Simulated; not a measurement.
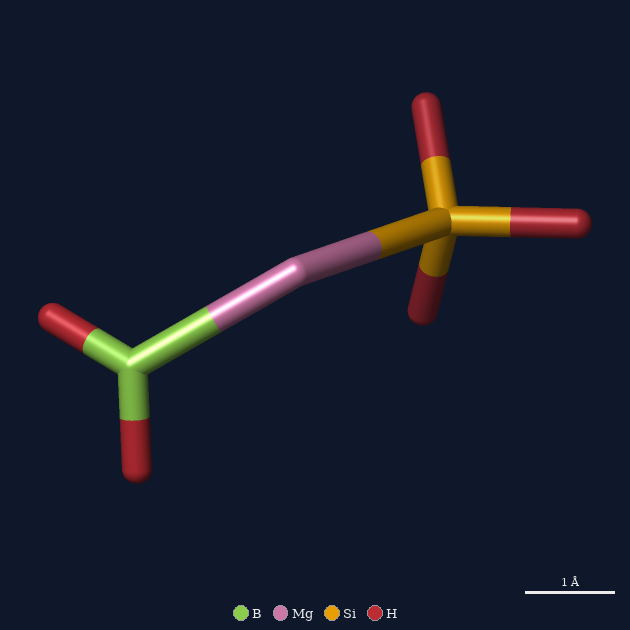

The structure as it stands in the input.

The calculation was set up as follows.

```yaml
crystal:
  periodic: [false, false, false]
  atoms:
    - {symbol: B, position_ang: [-1.479420, 1.414600, -1.396280]}
    - {symbol: Mg, position_ang: [0.328440, 0.311230, -1.256510]}
    - {symbol: Si, position_ang: [1.228390, -1.011470, 0.752180]}
    - {symbol: H, position_ang: [-2.501380, 0.803750, -1.406010]}
    - {symbol: H, position_ang: [-1.575410, 2.403130, -0.741570]}
    - {symbol: H, position_ang: [0.557910, -0.397260, 1.946860]}
    - {symbol: H, position_ang: [0.803750, -2.435060, 0.885220]}
    - {symbol: H, position_ang: [2.637720, -1.088920, 1.216120]}
basis:
  gaussian: {orbitals: def2-TZVP}
hamiltonian: {xc: pbe0, dispersion: d4}
relax: {f_tol: 0.005, max_steps: 200}
```

Command:

```sh
dft run in.yaml --threads 2 --pin off --events-out ev --progress --plain --max-ram 4352MiB
```

What the program printed (its end):

```
945 factors; their error is unknown
mean field -14070.82774492 eV, -517.0933820761 hartree, gradient 8.5e-6 eV, S^2 0.000000; 1 other end points of the search recorded, 0 dependent functions left out
the calculation of the forces begins
reference -14070.82778708 eV, -517.0933836256 hartree; 18, 18 occupied and 112, 112 virtual orbitals, 945 factors
Total energy: -14070.91674794 eV, -517.0966528768 hartree
Atom 0 at    -1.756253     1.594030    -1.452478 Å, force     0.000027    -0.000436    -0.000806 eV/Å
Atom 1 at    -0.312872     0.282766    -0.259710 Å, force    -0.001425     0.001571     0.002631 eV/Å
Atom 2 at     1.322729    -1.200886     1.094921 Å, force    -0.001081     0.000297    -0.001792 eV/Å
Atom 3 at    -2.648399     1.153260    -2.128759 Å, force    -0.000112     0.000354    -0.000073 eV/Å
Atom 4 at    -1.702253     2.795865    -1.468371 Å, force     0.000125    -0.000346     0.000152 eV/Å
Atom 5 at     1.215801    -1.011206     2.575790 Å, force    -0.000926     0.001187    -0.001696 eV/Å
Atom 6 at     1.120012    -2.666664     0.870161 Å, force     0.001920    -0.000653     0.000517 eV/Å
Atom 7 at     2.761236    -0.947166     0.768456 Å, force     0.001472    -0.001974     0.001067 eV/Å
Dipole moment:    -0.173463     0.156746    -0.144318 e Å
```

The PBE0-D4/def2-TZVP relaxation behind this (8 atoms in its input) took 31 s (wall time) on 2 threads of Arm Neoverse V2. The host was shared, and the program was a development build.
